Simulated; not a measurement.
This input was run:

```
crystal:
  lattice:
    - [5.737971, 0.013539, -0.006992]
    - [-1.061429, 3.305864, 0.004452]
    - [-0.013583, 0.010618, 11.162778]
  atoms:
    - { symbol: Fe, position: [0.722573, 0.618135, 0.220843] }
    - { symbol: Al, position: [0.13413, 0.347725, 0.039685] }
    - { symbol: F, position: [0.419682, 0.47811, 0.126951] }
    - { symbol: F, position: [0.025143, 0.778343, 0.309379] }
    - { symbol: F, position: [0.126234, 0.820549, 0.044884] }
    - { symbol: F, position: [0.893716, 0.212194, 0.142712] }
    - { symbol: F, position: [0.549819, 0.04991, 0.291548] }
    - { symbol: Cr, position: [0.619622, 0.763763, 0.396692] }
    - { symbol: Cr, position: [0.541068, 0.241997, 0.711195] }
    - { symbol: Cr, position: [0.12622, 0.523051, 0.558221] }
    - { symbol: Cr, position: [0.042158, 0.001084, 0.868586] }
    - { symbol: Sb, position: [0.374284, 0.142845, 0.476638] }
    - { symbol: Sb, position: [0.292551, 0.606146, 0.792337] }
    - { symbol: Pt, position: [0.822859, 0.870504, 0.636182] }
    - { symbol: Pt, position: [0.762046, 0.341032, 0.939779] }
kpoints:
  mp_grid: { grid: [4, 5, 2], shift: [0.0, 0.0, 0.5] }
magnetization:
  spin_polarized: false
scf:
  occupations: { method: fermi_dirac }
  lower_state_search: "off"
  max_iter: 200
hamiltonian:
  pseudopotentials: { kind: paw }
  xc: pbe
basis:
  ecutwfc: 420
  fft_grid_basis: typed
output:
  forces: true
  stress: true
  eigenvalues: true
  bader: true
  populations: true
  elf: true
  write_potential: true
  volumetric_format: npy
  dos:
    e_range: [-12, 8]
    de: 0.05
    projected:
      site_lists: { Al: [Al], Cr: [Cr], F: [F], Fe: [Fe], Pt: [Pt], Sb: [Sb] }
checkpoint:
  read: saved_state
```

What does the calculation give for the electronic structure?

It is a metal. The density of states at the Fermi level is about 22 per eV and cell (mean within 0.25 eV), or 1.4 per atom. By projected weight, the states within 0.3 eV of the Fermi level are Cr 3d (65 %) and Fe 3d (15 %). Over the range shown, the centre of the Cr 3d weight lies 0.6 eV below the Fermi level, and about 50 % of the shell is filled. The tallest peak in the window is at 0.1 eV; by projected weight it is Cr 3d (70 %) and Fe 3d (15 %).

The run has no spin polarisation, so a magnetic state may lie lower. The atoms aren't at rest in this cell (largest force 7.7 eV/Å), so the relaxed material can differ. Spin-orbit coupling is left out, which matters for Pt.

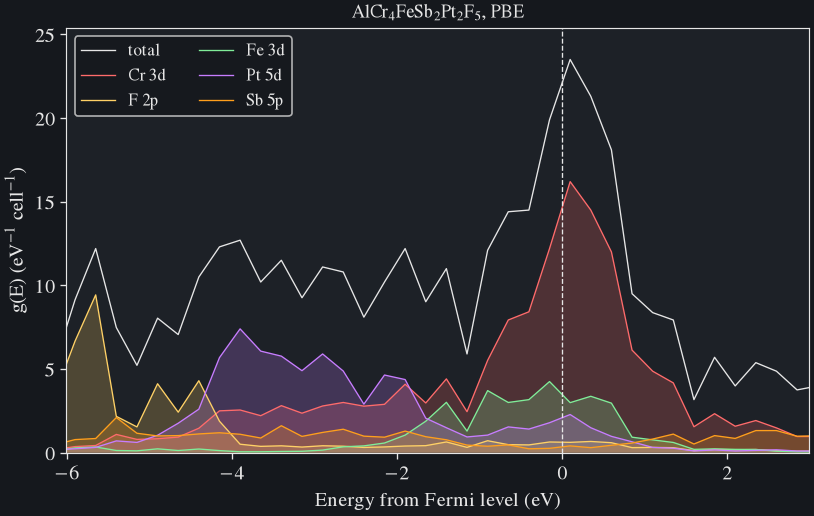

Density of states. Energies are counted from the Fermi level. The partial curves are projected on Löwdin-orthogonalised atomic shells.

The run behind this (15 atoms in its input) took 2.5 min (wall time) on 2 threads (processor not recorded). The program was a development build.
